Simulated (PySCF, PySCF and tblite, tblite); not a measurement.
# C5H11NO: a path driven as ring inversion, and NMR exchange, part 2 of 2

PySCF and tblite. Atoms count from 0. Earlier steps stand in the parts before.

## (12) Shieldings, saddle of leg 2: PBE/pcSseg-1

The job: settings as JSON, then the geometry in Å.

```
{"job": {"kind": "nmr", "xc": "PBE", "basis": "pcSseg-1", "pop": false}, "charge": 0, "multiplicity": 1}
C      2.092338     0.287289    -0.104220
N      0.778058    -0.027454     0.392563
C      0.231882    -1.262984    -0.147572
C     -1.280576    -1.235743    -0.404361
O     -1.961756    -0.398430     0.492357
C     -1.552245     0.927356     0.284699
C     -0.062579     1.143751     0.588845
H      2.726914    -0.593309    -0.011217
H      2.520504     1.082697     0.504839
H      2.095076     0.612638    -1.158832
H      0.730482    -1.525308    -1.090972
H      0.454139    -2.056811     0.579652
H     -1.700170    -2.235471    -0.279742
H     -1.480713    -0.894887    -1.434769
H     -1.764420     1.206204    -0.761932
H     -2.163288     1.548906     0.941370
H      0.290011     1.979568    -0.031938
H      0.046344     1.441988     1.641232
```

The log of the run:

```text
coarse grid: 14400 points
cycle   1  E = -326.4492449147  dE =  7.036e-01  |g| = 6.940e-01  |ddm| = 3.699e+00
cycle   2  E = -326.1724104567  dE =  2.768e-01  |g| = 1.341e+00  |ddm| = 2.715e+00
cycle   3  E = -326.5508384160  dE = -3.784e-01  |g| = 1.929e-01  |ddm| = 2.113e+00
cycle   4  E = -326.5574893608  dE = -6.651e-03  |g| = 6.781e-02  |ddm| = 2.041e-01
cycle   5  E = -326.5584706900  dE = -9.813e-04  |g| = 1.904e-02  |ddm| = 7.602e-02
cycle   6  E = -326.5585336596  dE = -6.297e-05  |g| = 9.382e-03  |ddm| = 2.623e-02
cycle   7  E = -326.5585509534  dE = -1.729e-05  |g| = 1.133e-03  |ddm| = 8.751e-03
cycle   8  E = -326.5585512039  dE = -2.504e-07  |g| = 3.601e-04  |ddm| = 1.460e-03
final grid: 137336 points
cycle   9  E = -326.6299934267  dE = -1.892e-05  |g| = 2.014e-02  |ddm| = 3.948e-02
cycle  10  E = -326.6297885793  dE =  2.048e-04  |g| = 3.798e-02  |ddm| = 4.623e-02
cycle  11  E = -326.6300751758  dE = -2.866e-04  |g| = 3.941e-03  |ddm| = 3.221e-02
cycle  12  E = -326.6300785103  dE = -3.335e-06  |g| = 4.118e-04  |ddm| = 4.170e-03
cycle  13  E = -326.6300785451  dE = -3.482e-08  |g| = 1.269e-04  |ddm| = 5.405e-04
cycle  14  E = -326.6300785479  dE = -2.798e-09  |g| = 5.049e-05  |ddm| = 1.442e-04
cycle  15  E = -326.6300785485  dE = -5.098e-10  |g| = 1.164e-05  |ddm| = 5.997e-05
converged SCF energy = -326.6300785485

GIAO shielding tensors (ppm)
atom      isotropic    diamagn.    paramagn.     s11        s22        s33       span
  0 C      134.980     245.641    -110.662    112.235    112.411    180.293     68.057
  1 N      251.926     324.644     -72.719    195.588    262.551    297.639    102.051
  2 C      131.506     246.632    -115.126    112.470    123.826    158.221     45.751
  3 C      111.269     246.129    -134.860     85.193     94.791    153.824     68.631
  4 O      304.393     394.821     -90.428    236.307    303.402    373.472    137.165
  5 C      111.449     245.904    -134.455     85.446     94.625    154.277     68.831
  6 C      131.709     246.710    -115.001    112.828    123.735    158.564     45.736
  7 H       29.247      29.450      -0.202     25.289     26.498     35.954     10.665
  8 H       29.257      29.442      -0.185     25.319     26.469     35.983     10.664
  9 H       29.232      30.010      -0.778     24.352     27.684     35.661     11.308
 10 H       29.545      31.461      -1.916     26.100     28.550     33.984      7.885
 11 H       27.861      30.223      -2.362     22.446     26.462     34.674     12.228
 12 H       27.434      28.640      -1.206     23.471     26.332     32.497      9.025
 13 H       28.076      30.385      -2.309     22.277     28.547     33.404     11.127
 14 H       28.020      30.300      -2.280     22.167     28.535     33.358     11.191
 15 H       27.409      28.609      -1.200     23.458     26.309     32.458      8.999
 16 H       29.541      31.487      -1.946     26.095     28.531     33.997      7.903
 17 H       27.867      30.253      -2.387     22.442     26.496     34.663     12.221
```

Run time: 87 s. Hardware: 1 thread of Intel Xeon Platinum 8259CL at 2.50GHz, shared host; peak memory 0.61 GiB.

In short: HOMO -4.19 eV, LUMO 0.44 eV; dipole 1.53 D.

The fields below are evaluated on a grid from the run's orbitals.

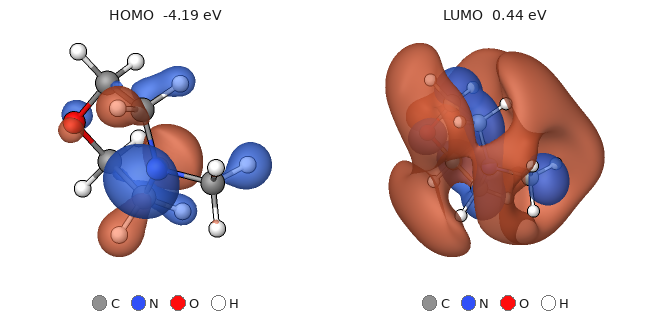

PBE/pcSseg-1 orbitals near the gap, drawn at the value that encloses 70 % of each; the two colours are the two signs.

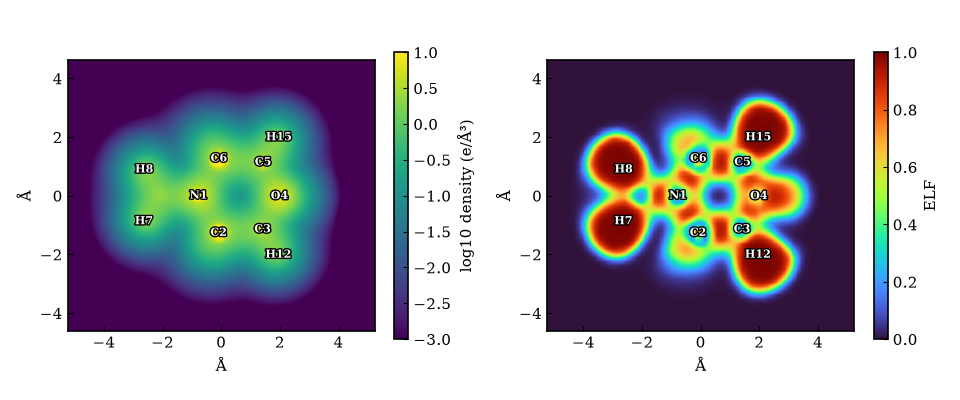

Density (left) and ELF (right) in a plane through or near 10 of the atoms.

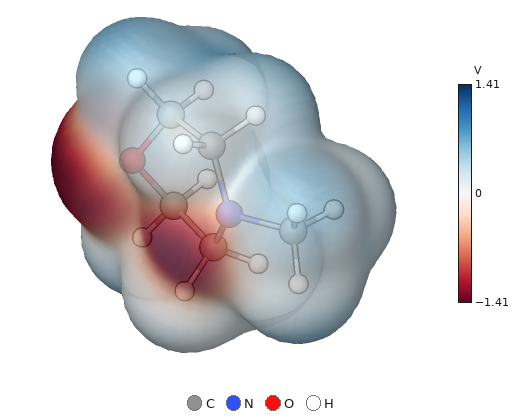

Electrostatic potential on the surface of density 0.002 e/bohr³; red is low, blue high. It runs from -1.41 V near O4 to 0.68 V near H12.

## (13) Shieldings, end: PBE/pcSseg-1

The job: settings as JSON, then the geometry in Å.

```
{"job": {"kind": "nmr", "xc": "PBE", "basis": "pcSseg-1", "pop": false}, "charge": 0, "multiplicity": 1}
C      1.701293     0.400669    -0.597974
N      0.909302    -0.048129     0.527292
C      0.234611    -1.318345     0.314563
C     -1.024800    -1.186349    -0.552493
O     -1.921461    -0.239768    -0.008516
C     -1.303739     1.022948     0.132975
C     -0.050144     0.930149     1.013354
H      2.446406    -0.362860    -0.820029
H      2.220432     1.314689    -0.311046
H      1.129149     0.601430    -1.514393
H      0.932091    -2.023269    -0.140679
H     -0.057431    -1.696886     1.299338
H     -1.569157    -2.131291    -0.589735
H     -0.751255    -0.893229    -1.578392
H     -1.042031     1.422808    -0.859466
H     -2.049986     1.674892     0.589960
H      0.434480     1.905492     1.081750
H     -0.351127     0.614862     2.017620
```

The log of the run:

```text
coarse grid: 14400 points
cycle   1  E = -326.4611885116  dE =  6.861e-01  |g| = 6.991e-01  |ddm| = 3.688e+00
cycle   2  E = -326.2033322999  dE =  2.579e-01  |g| = 1.315e+00  |ddm| = 2.586e+00
cycle   3  E = -326.5633278602  dE = -3.600e-01  |g| = 2.014e-01  |ddm| = 2.003e+00
cycle   4  E = -326.5705641805  dE = -7.236e-03  |g| = 6.932e-02  |ddm| = 2.108e-01
cycle   5  E = -326.5715672828  dE = -1.003e-03  |g| = 2.107e-02  |ddm| = 7.603e-02
cycle   6  E = -326.5716491757  dE = -8.189e-05  |g| = 8.319e-03  |ddm| = 2.558e-02
cycle   7  E = -326.5716624857  dE = -1.331e-05  |g| = 1.556e-03  |ddm| = 7.984e-03
cycle   8  E = -326.5716629833  dE = -4.976e-07  |g| = 4.192e-04  |ddm| = 2.041e-03
final grid: 137336 points
cycle   9  E = -326.6444919720  dE = -6.737e-05  |g| = 2.152e-02  |ddm| = 5.579e-02
cycle  10  E = -326.6442600356  dE =  2.319e-04  |g| = 4.061e-02  |ddm| = 4.685e-02
cycle  11  E = -326.6445856536  dE = -3.256e-04  |g| = 4.364e-03  |ddm| = 3.254e-02
cycle  12  E = -326.6445896475  dE = -3.994e-06  |g| = 7.478e-04  |ddm| = 4.911e-03
cycle  13  E = -326.6445897658  dE = -1.183e-07  |g| = 1.279e-04  |ddm| = 8.283e-04
cycle  14  E = -326.6445897690  dE = -3.171e-09  |g| = 4.193e-05  |ddm| = 1.725e-04
cycle  15  E = -326.6445897694  dE = -3.758e-10  |g| = 1.353e-05  |ddm| = 4.351e-05
converged SCF energy = -326.6445897694

GIAO shielding tensors (ppm)
atom      isotropic    diamagn.    paramagn.     s11        s22        s33       span
  0 C      141.282     247.641    -106.359    110.981    131.870    180.995     70.014
  1 N      225.655     321.906     -96.250    184.710    244.932    247.323     62.613
  2 C      124.104     248.097    -123.993    112.078    116.882    143.351     31.273
  3 C      118.773     247.540    -128.767     87.324    102.422    166.571     79.247
  4 O      270.685     395.064    -124.379    207.702    282.573    321.778    114.076
  5 C      118.666     247.560    -128.893     87.325    102.405    166.268     78.943
  6 C      123.917     248.094    -124.177    111.882    116.619    143.249     31.367
  7 H       29.280      30.090      -0.810     25.508     26.914     35.417      9.909
  8 H       29.300      30.123      -0.823     25.567     26.930     35.403      9.836
  9 H       28.082      31.225      -3.143     23.365     27.129     33.750     10.385
 10 H       29.113      31.231      -2.118     25.436     28.134     33.769      8.332
 11 H       28.089      30.658      -2.569     23.408     27.163     33.698     10.291
 12 H       28.332      29.292      -0.960     24.137     26.975     33.884      9.747
 13 H       27.396      30.867      -3.471     23.204     27.711     31.272      8.068
 14 H       27.410      30.877      -3.466     23.236     27.723     31.273      8.037
 15 H       28.331      29.298      -0.967     24.137     26.981     33.875      9.737
 16 H       29.109      31.236      -2.127     25.428     28.139     33.759      8.331
 17 H       28.086      30.659      -2.573     23.418     27.152     33.689     10.272
```

Run time: 66 s. Hardware: 1 thread of Intel Xeon Platinum 8259CL at 2.50GHz, shared host; peak memory 0.61 GiB.

In short: HOMO -4.36 eV, LUMO 0.54 eV; dipole 1.20 D.

## (14) Single-point energy, saddle of leg 1: PBE/pcSseg-1

The job: settings as JSON, then the geometry in Å.

```
{"job": {"kind": "sp", "xc": "PBE", "basis": "pcSseg-1", "pop": false}, "charge": 0, "multiplicity": 1}
C      2.103045     0.254206     0.205906
N      0.690781     0.061089     0.429904
C      0.207842    -1.172929    -0.177809
C     -1.274744    -1.182764    -0.618616
O     -2.116875    -0.114084    -0.220792
C     -1.526874     0.891256     0.565731
C     -0.117656     1.209413     0.088408
H      2.642113    -0.615515     0.579666
H      2.429453     1.131700     0.762140
H      2.357019     0.394946    -0.857397
H      0.809545    -1.420635    -1.067872
H      0.371698    -1.969845     0.556728
H     -1.740229    -2.108376    -0.256033
H     -1.316982    -1.204175    -1.716017
H     -2.189960     1.755076     0.477822
H     -1.473337     0.579397     1.619787
H     -0.126751     1.432324    -0.993611
H      0.271914     2.078918     0.622055
```

The log of the run:

```text
coarse grid: 14400 points
cycle   1  E = -326.4495855083  dE =  6.917e-01  |g| = 6.998e-01  |ddm| = 3.667e+00
cycle   2  E = -326.2129026240  dE =  2.367e-01  |g| = 1.282e+00  |ddm| = 2.402e+00
cycle   3  E = -326.5524786118  dE = -3.396e-01  |g| = 1.792e-01  |ddm| = 1.782e+00
cycle   4  E = -326.5581808314  dE = -5.702e-03  |g| = 6.104e-02  |ddm| = 1.680e-01
cycle   5  E = -326.5589771472  dE = -7.963e-04  |g| = 1.622e-02  |ddm| = 6.165e-02
cycle   6  E = -326.5590253754  dE = -4.823e-05  |g| = 7.029e-03  |ddm| = 2.021e-02
cycle   7  E = -326.5590350751  dE = -9.700e-06  |g| = 1.217e-03  |ddm| = 6.854e-03
final grid: 137336 points
cycle   8  E = -326.6306993578  dE = -1.720e-05  |g| = 2.003e-02  |ddm| = 3.840e-02
cycle   9  E = -326.6305029254  dE =  1.964e-04  |g| = 3.733e-02  |ddm| = 4.157e-02
cycle  10  E = -326.6307803285  dE = -2.774e-04  |g| = 3.928e-03  |ddm| = 2.907e-02
cycle  11  E = -326.6307835670  dE = -3.238e-06  |g| = 3.923e-04  |ddm| = 3.784e-03
cycle  12  E = -326.6307835990  dE = -3.204e-08  |g| = 9.263e-05  |ddm| = 4.581e-04
cycle  13  E = -326.6307836005  dE = -1.514e-09  |g| = 3.923e-05  |ddm| = 1.050e-04
cycle  14  E = -326.6307836009  dE = -3.563e-10  |g| = 6.041e-06  |ddm| = 3.354e-05
converged SCF energy = -326.6307836009
```

Wall time 44 s (1 thread of Intel Xeon Platinum 8259CL at 2.50GHz, shared host); peak memory 0.47 GiB.

Key values: HOMO -4.70 eV, LUMO 0.39 eV; dipole 1.52 D.

Single-point energy, minimum 1: PBE/pcSseg-1:

The job: settings as JSON, then the geometry in Å.

```
{"job": {"kind": "sp", "xc": "PBE", "basis": "pcSseg-1", "pop": false}, "charge": 0, "multiplicity": 1}
C      2.101950     0.205641     0.310541
N      0.681499    -0.018613     0.418979
C      0.256215    -1.180805    -0.342748
C     -1.276156    -1.177964    -0.485051
O     -1.883602    -0.479924     0.570358
C     -1.556720     0.892843     0.550677
C     -0.115044     1.140214     0.076384
H      2.624640    -0.694418     0.631538
H      2.385659     1.027004     0.966793
H      2.420849     0.446641    -0.717251
H      0.713116    -1.201088    -1.349853
H      0.587118    -2.068942     0.202399
H     -1.670309    -2.194589    -0.443709
H     -1.567805    -0.730109    -1.448278
H     -2.259510     1.436994    -0.101041
H     -1.690401     1.235733     1.578491
H     -0.095348     1.343846    -1.011135
H      0.291161     2.014664     0.587337
```

The log of the run:

```text
coarse grid: 14400 points
cycle   1  E = -326.4559052492  dE =  7.010e-01  |g| = 6.995e-01  |ddm| = 3.686e+00
cycle   2  E = -326.1754405294  dE =  2.805e-01  |g| = 1.349e+00  |ddm| = 2.769e+00
cycle   3  E = -326.5595546673  dE = -3.841e-01  |g| = 1.881e-01  |ddm| = 2.166e+00
cycle   4  E = -326.5658499565  dE = -6.295e-03  |g| = 6.728e-02  |ddm| = 1.881e-01
cycle   5  E = -326.5668160324  dE = -9.661e-04  |g| = 1.576e-02  |ddm| = 6.359e-02
cycle   6  E = -326.5668612355  dE = -4.520e-05  |g| = 6.639e-03  |ddm| = 1.921e-02
cycle   7  E = -326.5668700915  dE = -8.856e-06  |g| = 1.217e-03  |ddm| = 6.685e-03
final grid: 137336 points
cycle   8  E = -326.6386580634  dE = -3.294e-05  |g| = 2.023e-02  |ddm| = 4.452e-02
cycle   9  E = -326.6384574193  dE =  2.006e-04  |g| = 3.789e-02  |ddm| = 4.306e-02
cycle  10  E = -326.6387398813  dE = -2.825e-04  |g| = 3.914e-03  |ddm| = 3.043e-02
cycle  11  E = -326.6387431121  dE = -3.231e-06  |g| = 3.972e-04  |ddm| = 4.137e-03
cycle  12  E = -326.6387431443  dE = -3.229e-08  |g| = 1.197e-04  |ddm| = 5.091e-04
cycle  13  E = -326.6387431469  dE = -2.586e-09  |g| = 4.642e-05  |ddm| = 1.399e-04
cycle  14  E = -326.6387431474  dE = -4.623e-10  |g| = 1.130e-05  |ddm| = 5.296e-05
converged SCF energy = -326.6387431474
```

Wall time 43 s (1 thread of Intel Xeon Platinum 8259CL at 2.50GHz, shared host); peak memory 0.47 GiB.

In short: HOMO -4.74 eV, LUMO 0.48 eV; dipole 1.66 D.

## (15) Kinetics and line shapes

The job: settings as JSON, then the geometry in Å.

```
{"job": {"smiles": "CN1CCOCC1", "charge": 0, "mult": 1, "motion": "ring", "what": "6-membered ring", "atoms": [1, 2, 3, 4, 5, 6], "ring": [1, 2, 3, 4, 5, 6], "study": "path", "level": {"kind": "nmr", "xc": "PBE", "basis": "pcSseg-1"}, "fields": [90, 250, 400], "first": 2, "seed": 714, "kind": "path"}, "charge": 0, "multiplicity": 1}
C      2.097270     0.147073     0.346366
N      0.665666    -0.045181     0.405379
C      0.213422    -1.057476    -0.533216
C     -1.290766    -1.263864    -0.358107
O     -2.001960    -0.066506    -0.566602
C     -1.557185     0.928853     0.324690
C     -0.059689     1.190638     0.166853
H      2.590908    -0.796815     0.573092
H      2.386941     0.882246     1.095780
H      2.441042     0.496009    -0.640469
H      0.419987    -0.760984    -1.577987
H      0.737605    -1.992375    -0.323815
H     -1.484073    -1.639193     0.658210
H     -1.671703    -1.978749    -1.089450
H     -2.133875     1.826610     0.095332
H     -1.758156     0.617033     1.360822
H      0.135148     1.584193    -0.847675
H      0.260659     1.934805     0.899142
```

The log of the run:

```text
stationary points (kcal/mol above the start)
  n  kind          group   xTB      DFT    lowest mode
  0  minimum      Cs       0.00     0.00     154.2
  1  saddle       C1       9.53    13.13    -221.9
  2  intermediate C1       6.07     8.05      77.0
  3  saddle       Cs      10.88    13.64    -142.3
  4  minimum      Cs       1.49     4.00     168.5

GFN2-xTB energies: T/K, barrier G, reaction G (kcal/mol), k forward, k back (1/s)
 150.00    10.19     1.71    0.00447       1.38
 200.00    10.16     1.71       32.5   2.41e+03
 250.00    10.15     1.72   6.68e+03   2.12e+05
 298.15    10.17     1.72   2.06e+05   3.79e+06
 350.00    10.21     1.73   2.85e+06   3.43e+07
 400.00    10.27     1.73   1.86e+07   1.65e+08
 500.00    10.43     1.74   2.52e+08   1.46e+09

PBE/pcSseg-1 + D3(BJ) energies: T/K, barrier G, reaction G (kcal/mol), k forward, k back (1/s)
 150.00    12.95     4.22   3.94e-07      0.553
 200.00    12.92     4.22     0.0279   1.15e+03
 250.00    12.91     4.23       22.6   1.12e+05
 298.15    12.93     4.23   1.69e+03   2.15e+06
 350.00    12.97     4.24   4.64e+04   2.06e+07
 400.00    13.03     4.25   4.98e+05   1.04e+08
 500.00    13.19     4.25   1.36e+07   9.79e+08
```

Barriers by level (kcal/mol; entropies in cal/(mol K)). Zero-point and thermal terms come from xTB in every row. ΔG‡ leaves symmetry out; the rate counts equivalent paths (a factor of 1 or 2) and all 2 saddles; effective ΔG‡, where given, is the barrier that would give that rate by Eyring's equation alone:

```tsv
level	ΔE‡	with zero-point	ΔH‡	ΔS‡	ΔG‡ (298 K)	ΔE of reaction	k at 298 K (1/s)	effective ΔG‡
GFN2-xTB	10.88	10.34	10.26	0.3	10.17	1.49	2.1e+05	10.20
PBE/pcSseg-1 + D3(BJ)	13.64	13.10	13.02	0.3	12.93	4.00	1.7e+03	13.05
```

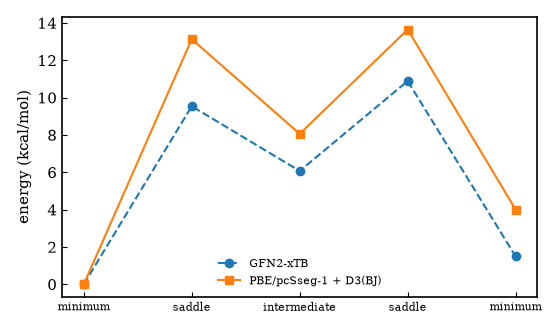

The xTB stationary points, at both levels.

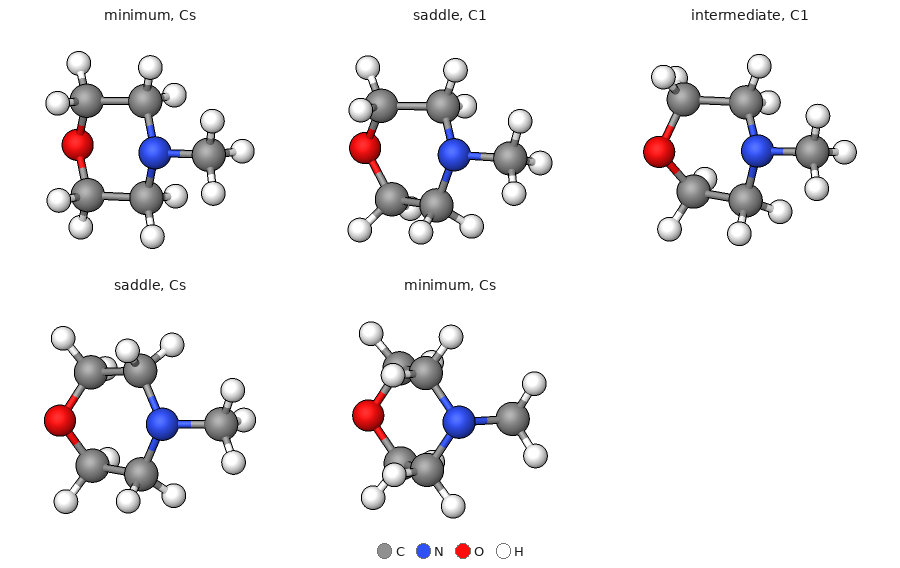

The stationary points in order.

Sites that the driver pairs across this motion, and where their lines would merge (no couplings; faster rotations, inversion at nitrogen or exchange between molecules can average them sooner):

```tsv
nucleus	sites: shielding (ppm)	proton frequency (MHz)	spread (Hz)	coalescence (K)	lines at 298 K
$^{13}$C	C3, C5: 108.6; C3, C5 (end): 118.7	400	1021	not given	–
$^{15}$N	N1: 201.4; N1 (end): 225.7	400	982	not given	–
$^{13}$C	C0: 132.3; C0 (end): 141.3	400	906	not given	–
$^{1}$H	H11, H17: 29.27; H11, H17 (end): 28.09	400	472	not given	–
$^{13}$C	C2, C6: 121.6; C2, C6 (end): 124.0	400	246	not given	–
$^{1}$H	H10, H16: 29.68; H10, H16 (end): 29.11	400	230	not given	–
$^{1}$H	H12, H15: 27.78; H12, H15 (end): 28.33	400	220	not given	–
$^{1}$H	H7, H8, H9: 29.35; H7, H8, H9 (end): 28.89	400	187	not given	–
```

A dash: the driver gave no coalescence for this row (it judged the minor form too scarce).

Rows that set an atom against itself at the end compare its shielding in the two forms.

## (16) What came out

The summary covers parts 1 to 2.

```
                       quantity                               value
barrier (PBE/pcSseg-1 + D3(BJ))  ΔE‡ 13.6, ΔG‡(298 K) 12.9 kcal/mol
             barrier (GFN2-xTB)                   ΔE‡ 10.9 kcal/mol
                  rate at 298 K                         1.7e+03 s⁻¹
                end of the path         4.0 kcal/mol from the start
```

DFT puts the top 13.6 kcal/mol above the start (xTB: 10.9); the rate from the DFT barrier is 1.7e+03 s⁻¹ at 298 K. An error of 1.4 kcal/mol changes that rate tenfold. It was not proven that each saddle links the two ends.
